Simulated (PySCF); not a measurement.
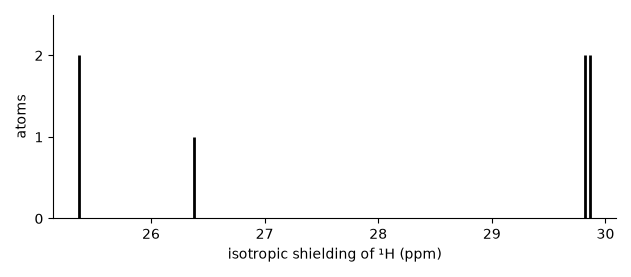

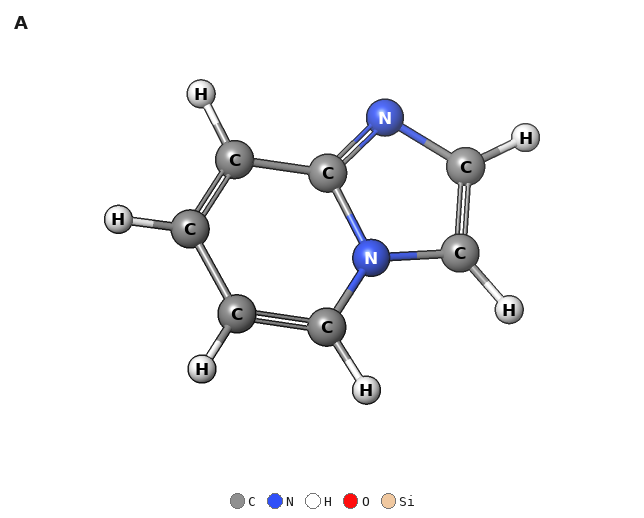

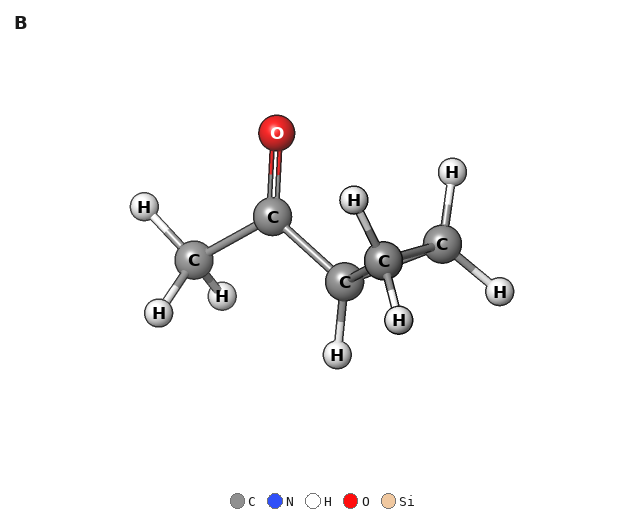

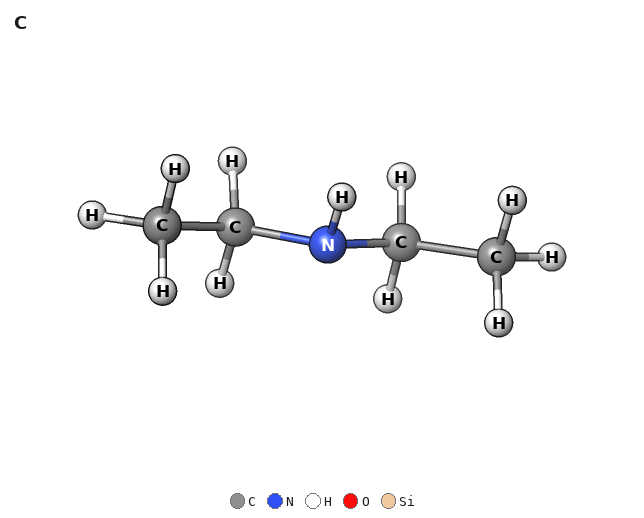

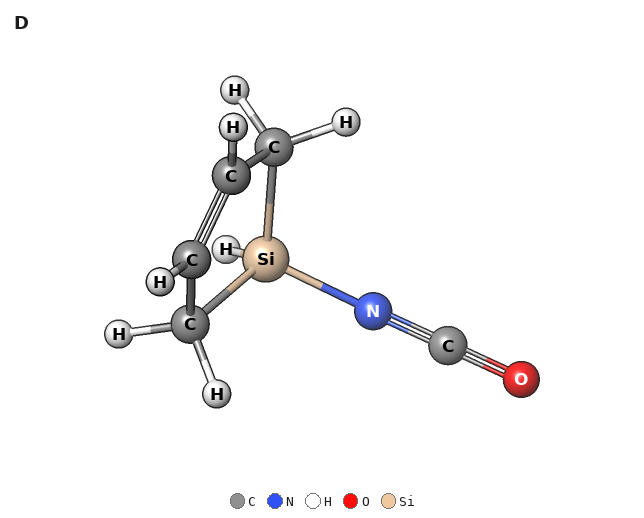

The sticks are computed shieldings of one of the molecules, for one fixed geometry (PBE0-D3(BJ)/def2-TZVP) with near-equal lines merged to their mean. Low shielding means a high chemical shift. Method: GIAO KT3/pcSseg-2 NMR shielding, non-relativistic, gas phase (PySCF 2.14.0).

Question: Which molecule gives this pattern?

Answer: D, `O=C=N[SiH]1CC=CC1`. Its 7 H atoms give lines at 25.36 (2 atoms), 26.38, 29.82 (2 atoms), 29.87 (2 atoms) ppm.

Run times: 4 timed runs behind this (KT3/pcSseg-2 NMR shielding; inputs of 14 to 16 atoms) took 21 to 64 s of wall time each, on 2 threads of AMD EPYC 9R45 or Intel Xeon Platinum 8488C. The hosts were shared with other jobs.
